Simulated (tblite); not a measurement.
Geometry relaxation, with input and output: C7H18N2Si (part 2 of 4)

The same run, continued: C7H18N2Si; GFN2-xTB geometry optimisation, gas phase (tblite 0.8.0). It belongs to a series of runs on one base structure; here: H on C replaced by cPr.

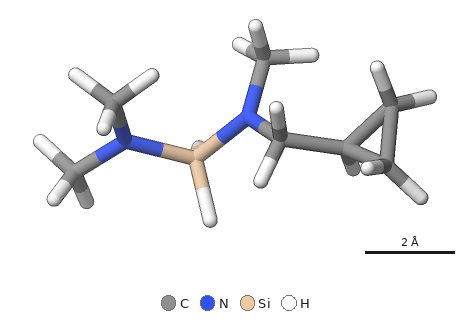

*The geometry at step 78 of the log (stick view, seen at a tilt).*

Trajectory as extended XYZ, continued
```
28
Properties=species:S:1:pos:R:3:forces:R:3 step=39 energy=-864.11248
C     2.6727   -0.1199    1.0558   -0.0040   0.0100  -0.0080
N     2.6056    0.0527   -0.3806   -0.0040  -0.0400  -0.0510
C     3.8170    0.5070   -1.0137    0.0470   0.0350  -0.0330
Si    1.1462   -0.1215   -1.2846   -0.1040  -0.0980   0.0180
N    -0.2110   -0.3377   -0.2584   -0.0720   0.0170   0.0130
C    -0.4425   -1.5969    0.3996   -0.0290  -0.0190  -0.0120
C    -1.1211    0.7071    0.1340   -0.0470   0.0810   0.0760
C    -2.5616    0.4744   -0.2871   -0.0020  -0.0320   0.0020
C    -3.4897   -0.3354    0.5724    0.0220  -0.0270  -0.0160
C    -3.6826    1.1422    0.4583    0.0330   0.0380  -0.0720
H     2.1626    0.6844    1.5960    0.0140  -0.0010  -0.0110
H     3.7151   -0.1373    1.3762   -0.0220   0.0080   0.0190
H     2.2201   -1.0700    1.3436   -0.0480   0.0560   0.0160
H     3.8589    0.1425   -2.0389   -0.0590   0.0140  -0.0100
H     3.8974    1.6011   -1.0412   -0.0470   0.0070   0.0320
H     4.6868    0.1236   -0.4792    0.0610  -0.0470  -0.0330
H     1.1744   -1.3599   -2.0871    0.1430   0.0690  -0.0490
H     0.8924    1.0527   -2.1283    0.0120  -0.0190   0.0720
H    -0.4594   -1.4745    1.4927    0.0440  -0.0130  -0.0960
H    -1.3998   -2.0292    0.0921    0.0050  -0.0080   0.0120
H     0.3496   -2.2929    0.1317   -0.0590   0.0100   0.0630
H    -0.7709    1.6411   -0.3114   -0.0110  -0.0090   0.0030
H    -1.1027    0.8272    1.2275    0.0390  -0.0020   0.0630
H    -2.6782    0.3967   -1.3628    0.0150  -0.0780   0.0480
H    -4.2160   -0.9875    0.1120    0.0260  -0.0140  -0.0870
H    -3.1047   -0.7240    1.5022    0.0120   0.0290   0.0490
H    -4.5188    1.5004   -0.1203   -0.0620   0.0330  -0.0060
H    -3.4602    1.7611    1.3138    0.0980  -0.0010  -0.0030
28
Properties=species:S:1:pos:R:3:forces:R:3 step=49 energy=-864.17557
C     2.6892   -0.0363    1.0746   -0.0040   0.0190  -0.0090
N     2.6375   -0.0445   -0.3710   -0.0350   0.0140  -0.0550
C     3.7992    0.4851   -1.0384    0.0000   0.0370  -0.0240
Si    1.1450   -0.1354   -1.2347   -0.0630  -0.0830  -0.1230
N    -0.2129   -0.3762   -0.2148    0.0570  -0.0110   0.0150
C    -0.4726   -1.6759    0.3497   -0.0160  -0.0110   0.0280
C    -1.1091    0.6709    0.2157    0.0210   0.0370  -0.0030
C    -2.5294    0.4471   -0.2637   -0.0090  -0.0100  -0.0370
C    -3.4977   -0.2956    0.6038    0.0040  -0.0290   0.0110
C    -3.6790    1.1725    0.3727    0.0370  -0.0050  -0.0150
H     2.2420    0.8630    1.5119    0.0550   0.0510  -0.0010
H     3.7252   -0.0999    1.4079    0.0140  -0.0380   0.0030
H     2.1472   -0.9014    1.4546    0.0000   0.0230   0.0320
H     3.7097    0.2933   -2.1058   -0.0300   0.0100   0.0230
H     3.9072    1.5692   -0.8971    0.0130  -0.0430   0.0360
H     4.7099   -0.0028   -0.6817   -0.0080  -0.0100   0.0620
H     1.2376   -1.3204   -2.1120    0.0110   0.1270   0.0220
H     0.8814    1.0918   -1.9996   -0.0410  -0.0220   0.0290
H    -0.3957   -1.6629    1.4461   -0.0020   0.0400  -0.0560
H    -1.4725   -2.0323    0.0854   -0.0040   0.0330   0.0000
H     0.2540   -2.3866   -0.0394   -0.0380   0.0450   0.0570
H    -0.7420    1.6181   -0.1863    0.0310  -0.0210  -0.0290
H    -1.1120    0.7604    1.3135    0.0370  -0.1000  -0.0070
H    -2.5807    0.2769   -1.3320   -0.0100  -0.0220  -0.0140
H    -4.1853   -0.9876    0.1426   -0.0510   0.0100   0.0110
H    -3.1476   -0.6100    1.5749   -0.0480  -0.0240   0.0430
H    -4.5020    1.4957   -0.2470    0.0500  -0.0060  -0.0460
H    -3.4672    1.8509    1.1844    0.0290  -0.0100   0.0490
28
Properties=species:S:1:pos:R:3:forces:R:3 step=59 energy=-864.20947
C     2.7071    0.0472    1.0746    0.0120   0.0380  -0.0240
N     2.6211   -0.0204   -0.3662   -0.0120   0.0350  -0.0730
C     3.7921    0.4784   -1.0389    0.0140   0.0060  -0.0070
Si    1.1367   -0.1323   -1.2385   -0.0440   0.0130  -0.0610
N    -0.1948   -0.4130   -0.2006    0.0300  -0.0140   0.0190
C    -0.4983   -1.7182    0.3162    0.0240  -0.0300  -0.0060
C    -1.0886    0.6123    0.2751    0.0210  -0.0170  -0.0190
C    -2.5000    0.3933   -0.2314   -0.0320   0.0210  -0.0110
C    -3.5263   -0.2760    0.6319   -0.0420   0.0470   0.0180
C    -3.6514    1.1839    0.3103   -0.0270  -0.0290   0.0290
H     2.3890    1.0203    1.4639    0.0330   0.0410   0.0480
H     3.7411   -0.1210    1.3822   -0.0230  -0.0530   0.0270
H     2.0817   -0.7248    1.5170   -0.0440   0.0240  -0.0030
H     3.6370    0.4166   -2.1128    0.0260  -0.0060   0.0070
H     4.0010    1.5249   -0.7799   -0.0060  -0.0450  -0.0040
H     4.6658   -0.1253   -0.7735    0.0300   0.0300  -0.0060
H     1.2855   -1.2752   -2.1587   -0.0410   0.0900   0.0520
H     0.7963    1.1019   -1.9709    0.0350  -0.0530   0.0360
H    -0.3765   -1.7484    1.4070   -0.0260  -0.0180  -0.0020
H    -1.5294   -1.9918    0.0770    0.0300  -0.0800   0.0300
H     0.1735   -2.4446   -0.1297   -0.0020  -0.0500   0.0210
H    -0.7131    1.5753   -0.0771   -0.0400   0.0150   0.0210
H    -1.0977    0.6241    1.3762    0.0270   0.0270  -0.0250
H    -2.5205    0.1644   -1.2894    0.0060  -0.0150  -0.0420
H    -4.2191   -0.9708    0.1803   -0.0040   0.0230   0.0000
H    -3.2455   -0.5407    1.6420   -0.0030  -0.0050  -0.0460
H    -4.4281    1.4945   -0.3740    0.0420   0.0030   0.0360
H    -3.4594    1.8928    1.1018    0.0140   0.0030  -0.0150
28
Properties=species:S:1:pos:R:3:forces:R:3 step=68 energy=-864.23431
C     2.7057    0.1141    1.0663    0.0080  -0.0040  -0.0370
N     2.6063    0.0502   -0.3734   -0.0390  -0.0030  -0.0390
C     3.8028    0.4889   -1.0454   -0.0300   0.0010   0.0170
Si    1.1233   -0.1125   -1.2387   -0.0750   0.0320  -0.0270
N    -0.1865   -0.4629   -0.1883   -0.0250  -0.0280  -0.0100
C    -0.5010   -1.7756    0.3171    0.0590   0.0050   0.0130
C    -1.0842    0.5549    0.3023    0.0120  -0.0530  -0.0340
C    -2.4929    0.3467   -0.2186   -0.0160   0.0410   0.0190
C    -3.5616   -0.2619    0.6364   -0.0450   0.0670   0.0290
C    -3.6159    1.1989    0.2869   -0.0790  -0.0460   0.0420
H     2.5635    1.1291    1.4565    0.0300   0.0470  -0.0440
H     3.6938   -0.2289    1.3786    0.0320  -0.0610   0.0250
H     1.9578   -0.5327    1.5149   -0.0670   0.0050  -0.0090
H     3.6529    0.4781   -2.1218   -0.0640  -0.0170   0.0290
H     4.0761    1.5054   -0.7437    0.0190   0.0470  -0.0120
H     4.6403   -0.1739   -0.8077    0.0410  -0.0190   0.0310
H     1.2761   -1.2040   -2.2111    0.0110  -0.0270   0.0600
H     0.7480    1.1252   -1.9542    0.0210  -0.0620   0.0780
H    -0.3874   -1.8043    1.4082    0.0020  -0.0150   0.0380
H    -1.5330   -2.0615    0.0862    0.0620   0.0710  -0.0440
H     0.1622   -2.5195   -0.1142    0.0660   0.0630  -0.0480
H    -0.7313    1.5310   -0.0392    0.0710  -0.0510   0.0280
H    -1.0797    0.5559    1.4038   -0.0650   0.0100  -0.0440
H    -2.4942    0.0936   -1.2719   -0.0220   0.0160  -0.0210
H    -4.2806   -0.9327    0.1850    0.0450   0.0680  -0.0070
H    -3.3084   -0.5329    1.6524   -0.0050   0.0490  -0.0320
H    -4.3665    1.5350   -0.4146    0.0230  -0.0440   0.0250
H    -3.4063    1.9236    1.0623    0.0320  -0.0900  -0.0250
28
Properties=species:S:1:pos:R:3:forces:R:3 step=78 energy=-864.26332
C     2.6924    0.1520    1.0572    0.0240   0.0010  -0.1270
N     2.5933    0.1017   -0.3788   -0.0130  -0.0210  -0.0460
C     3.8028    0.5021   -1.0474   -0.0220  -0.0360  -0.0030
Si    1.1136   -0.1125   -1.2346   -0.0560   0.1200   0.0270
N    -0.1760   -0.4922   -0.1692   -0.0250  -0.0220  -0.0190
C    -0.4574   -1.8156    0.3217    0.0060   0.0340   0.0200
C    -1.0958    0.5106    0.3070    0.0440  -0.0370  -0.0230
C    -2.5048    0.3259   -0.2296    0.0510   0.0230   0.0370
C    -3.5921   -0.2451    0.6318    0.0380   0.0340  -0.0110
C    -3.5959    1.2147    0.2840   -0.0610  -0.0420   0.0360
H     2.7555    1.1828    1.4211    0.0270   0.0520   0.0510
H     3.5843   -0.3835    1.3866    0.0810  -0.0570   0.0670
H     1.8191   -0.3241    1.4826   -0.1080   0.0010   0.1190
H     3.6417    0.4809   -2.1214    0.0240  -0.0040  -0.0030
H     4.1109    1.5141   -0.7583   -0.0590   0.0140  -0.0020
H     4.6247   -0.1783   -0.7970   -0.0020  -0.0170  -0.0160
H     1.2721   -1.1996   -2.2045    0.0260  -0.0460  -0.0010
H     0.7100    1.1390   -1.9002    0.0080  -0.0530  -0.0420
H    -0.3782   -1.8447    1.4158    0.0200  -0.0240   0.0320
H    -1.4745   -2.1250    0.0588    0.0480  -0.0090  -0.0470
H     0.2504   -2.5275   -0.0951   -0.0230   0.0440  -0.0120
H    -0.7092    1.4777   -0.0189   -0.0750   0.0540   0.0350
H    -1.1236    0.5111    1.4084    0.0010  -0.0300  -0.0400
H    -2.5189    0.0714   -1.2832    0.0150   0.0200   0.0210
H    -4.3308   -0.8867    0.1695    0.0460   0.0490   0.0670
H    -3.3475   -0.5185    1.6498   -0.0180  -0.0130  -0.0790
H    -4.3467    1.5751   -0.4036    0.0400   0.0100   0.0080
H    -3.3402    1.9216    1.0618   -0.0350  -0.0440  -0.0480
28
Properties=species:S:1:pos:R:3:forces:R:3 step=88 energy=-864.28015
C     2.6899    0.1745    1.0569   -0.0150   0.0010  -0.0280
N     2.5722    0.1353   -0.3785   -0.0010   0.0000  -0.0090
C     3.7922    0.4972   -1.0491    0.0130  -0.0090  -0.0010
Si    1.1011   -0.0998   -1.2415    0.0020   0.0000   0.0110
N    -0.1766   -0.4863   -0.1677    0.0080  -0.0230  -0.0020
C    -0.4230   -1.8206    0.3096   -0.0130  -0.0100  -0.0020
C    -1.1077    0.4950    0.3244    0.0310  -0.0180   0.0130
C    -2.5113    0.3231   -0.2271    0.0370  -0.0050   0.0170
C    -3.6079   -0.2353    0.6292    0.0320  -0.0270  -0.0220
C    -3.5955    1.2222    0.2835   -0.0110  -0.0040   0.0040
H     2.9094    1.1887    1.4134    0.0120  -0.0010   0.0000
H     3.5001   -0.4841    1.3893   -0.0090  -0.0040   0.0150
H     1.7581   -0.1594    1.5044    0.0130   0.0150  -0.0050
H     3.6512    0.4665   -2.1262   -0.0570  -0.0230   0.0220
H     4.1100    1.5087   -0.7708    0.0070   0.0170   0.0020
H     4.5989   -0.1954   -0.7834    0.0060   0.0020   0.0070
H     1.2879   -1.2263   -2.1670   -0.0090   0.0260  -0.0110
H     0.6752    1.1161   -1.9510    0.0280  -0.0130  -0.0220
H    -0.3579   -1.8694    1.4044   -0.0030   0.0340  -0.0030
H    -1.4203   -2.1642    0.0181   -0.0100  -0.0070  -0.0050
H     0.3156   -2.4995   -0.1063   -0.0030   0.0050  -0.0100
H    -0.7361    1.4825    0.0414    0.0070  -0.0090   0.0150
H    -1.1459    0.4481    1.4231   -0.0050   0.0290   0.0100
H    -2.5177    0.0727   -1.2820   -0.0010   0.0170   0.0330
H    -4.3527   -0.8687    0.1708   -0.0010   0.0040   0.0090
H    -3.3652   -0.5149    1.6447   -0.0150  -0.0040  -0.0290
H    -4.3296    1.5981   -0.4116   -0.0250  -0.0020  -0.0010
H    -3.3352    1.9224    1.0633   -0.0170   0.0080  -0.0070
28
Properties=species:S:1:pos:R:3:forces:R:3 step=98 energy=-864.28366
C     2.6881    0.1782    1.0618   -0.0020   0.0060  -0.0040
N     2.5685    0.1311   -0.3719   -0.0020   0.0030  -0.0130
C     3.7833    0.4926   -1.0501    0.0050   0.0000  -0.0030
Si    1.1005   -0.0992   -1.2405    0.0060  -0.0160  -0.0140
N    -0.1758   -0.4858   -0.1660    0.0060  -0.0010  -0.0040
C    -0.4197   -1.8220    0.3064   -0.0080  -0.0040  -0.0020
C    -1.1019    0.4958    0.3343    0.0060   0.0030   0.0010
C    -2.5049    0.3293   -0.2214    0.0080   0.0130   0.0040
C    -3.6041   -0.2396    0.6241    0.0120  -0.0120  -0.0110
C    -3.5986    1.2198    0.2868    0.0080   0.0020  -0.0060
H     2.9502    1.1859    1.4055    0.0090   0.0210   0.0120
H     3.4705   -0.5086    1.4047   -0.0100  -0.0070   0.0000
H     1.7432   -0.1095    1.5121   -0.0030  -0.0060   0.0080
H     3.6241    0.4473   -2.1230    0.0100  -0.0100  -0.0200
H     4.0977    1.5097   -0.7863   -0.0040   0.0050  -0.0030
H     4.5971   -0.1910   -0.7840   -0.0030  -0.0090   0.0040
H     1.2844   -1.2181   -2.1765   -0.0030   0.0020   0.0140
H     0.6937    1.1102   -1.9705   -0.0050   0.0160   0.0110
H    -0.3597   -1.8639    1.4013   -0.0120  -0.0130   0.0030
H    -1.4116   -2.1753    0.0077   -0.0200   0.0200   0.0060
H     0.3250   -2.4958   -0.1066    0.0110   0.0020   0.0080
H    -0.7240    1.4824    0.0569   -0.0090   0.0040   0.0000
H    -1.1416    0.4479    1.4333    0.0010  -0.0030  -0.0010
H    -2.5047    0.0891   -1.2783   -0.0040   0.0020   0.0200
H    -4.3493   -0.8693    0.1620    0.0110  -0.0140  -0.0220
H    -3.3675   -0.5274    1.6379    0.0040   0.0080   0.0030
H    -4.3323    1.5900   -0.4126   -0.0090  -0.0010  -0.0010
H    -3.3515    1.9238    1.0672   -0.0040  -0.0080   0.0110
28
Properties=species:S:1:pos:R:3:forces:R:3 step=108 energy=-864.28602
C     2.6824    0.1791    1.0594    0.0080  -0.0080   0.0060
N     2.5647    0.1432   -0.3751   -0.0140  -0.0040   0.0030
C     3.7837    0.4869   -1.0550   -0.0080  -0.0020   0.0030
Si    1.1000   -0.0969   -1.2451   -0.0070  -0.0120  -0.0080
N    -0.1721   -0.4771   -0.1633    0.0000   0.0090   0.0120
C    -0.4267   -1.8096    0.3136   -0.0010  -0.0060  -0.0110
C    -1.0934    0.5083    0.3371   -0.0040   0.0220   0.0010
C    -2.4958    0.3425   -0.2180   -0.0020   0.0420   0.0010
C    -3.5910   -0.2557    0.6105    0.0040  -0.0150  -0.0140
C    -3.6051    1.2096    0.2995    0.0040  -0.0080  -0.0010
H     2.9711    1.1765    1.4126    0.0070   0.0070  -0.0130
H     3.4433   -0.5333    1.3984    0.0120   0.0030   0.0120
H     1.7303   -0.0874    1.5088    0.0010   0.0070  -0.0180
H     3.6320    0.4005   -2.1272    0.0210  -0.0010   0.0010
H     4.0902    1.5153   -0.8268    0.0040  -0.0080  -0.0010
H     4.5972   -0.1835   -0.7564   -0.0010   0.0000  -0.0060
H     1.2753   -1.2230   -2.1743    0.0040   0.0070   0.0140
H     0.7033    1.1137   -1.9795   -0.0170  -0.0010   0.0100
H    -0.3884   -1.8443    1.4100   -0.0030  -0.0040  -0.0110
H    -1.4142   -2.1621   -0.0009   -0.0100   0.0050   0.0030
H     0.3255   -2.4861   -0.0803    0.0070  -0.0130   0.0030
H    -0.7155    1.4937    0.0578    0.0070   0.0190  -0.0020
H    -1.1276    0.4599    1.4363   -0.0280   0.0070  -0.0010
H    -2.4958    0.1200   -1.2792    0.0140   0.0050   0.0230
H    -4.3153   -0.8923    0.1265   -0.0290  -0.0170   0.0010
H    -3.3608   -0.5526    1.6227    0.0110  -0.0160   0.0030
H    -4.3396    1.5834   -0.3978    0.0080  -0.0060   0.0040
H    -3.3787    1.8986    1.0998    0.0120  -0.0090  -0.0140
28
Properties=species:S:1:pos:R:3:forces:R:3 step=117 energy=-864.28879
C     2.6866    0.1832    1.0536    0.0090  -0.0090   0.0280
N     2.5673    0.1287   -0.3797   -0.0100  -0.0050   0.0100
C     3.7851    0.4697   -1.0620   -0.0090  -0.0080  -0.0010
Si    1.0937   -0.0948   -1.2386   -0.0030  -0.0020  -0.0050
N    -0.1686   -0.4596   -0.1396    0.0220   0.0090   0.0260
C    -0.4494   -1.7947    0.3173    0.0040   0.0030   0.0000
C    -1.0858    0.5364    0.3511   -0.0040  -0.0110   0.0010
C    -2.4810    0.3643   -0.2165    0.0000   0.0270  -0.0100
C    -3.5667   -0.2813    0.5897    0.0010  -0.0020  -0.0090
C    -3.6161    1.1898    0.3096    0.0110  -0.0010   0.0010
H     2.9851    1.1832    1.3932   -0.0070  -0.0120  -0.0110
H     3.4416   -0.5318    1.4024   -0.0040   0.0190   0.0010
H     1.7308   -0.0702    1.5034    0.0160   0.0150   0.0000
H     3.6430    0.3543   -2.1326    0.0080   0.0030  -0.0090
H     4.0789    1.5064   -0.8570    0.0110   0.0010  -0.0060
H     4.6024   -0.1843   -0.7408    0.0170  -0.0080  -0.0050
H     1.2613   -1.2255   -2.1625   -0.0070   0.0140  -0.0020
H     0.6960    1.1191   -1.9687   -0.0060  -0.0140   0.0010
H    -0.4246   -1.8433    1.4130   -0.0070   0.0070   0.0040
H    -1.4378   -2.1310   -0.0127    0.0080   0.0080  -0.0040
H     0.2992   -2.4778   -0.0731   -0.0020   0.0040  -0.0040
H    -0.6981    1.5185    0.0704   -0.0180  -0.0100  -0.0060
H    -1.1327    0.4960    1.4498    0.0000  -0.0170   0.0050
H    -2.4621    0.1675   -1.2819   -0.0210  -0.0090  -0.0040
H    -4.2737   -0.9293    0.0946   -0.0110   0.0030  -0.0270
H    -3.3320   -0.5925    1.5968    0.0070  -0.0040   0.0060
H    -4.3492    1.5596   -0.3915   -0.0030  -0.0050   0.0290
H    -3.4140    1.8666    1.1265    0.0000   0.0020  -0.0130
```

Time and hardware: the GFN2-xTB geometry optimisation behind this (28 atoms in its input) took 3.3 s on one thread of Arm Neoverse V1, with a peak memory of 0.19 GiB. The host was shared with other jobs, which can slow a run.
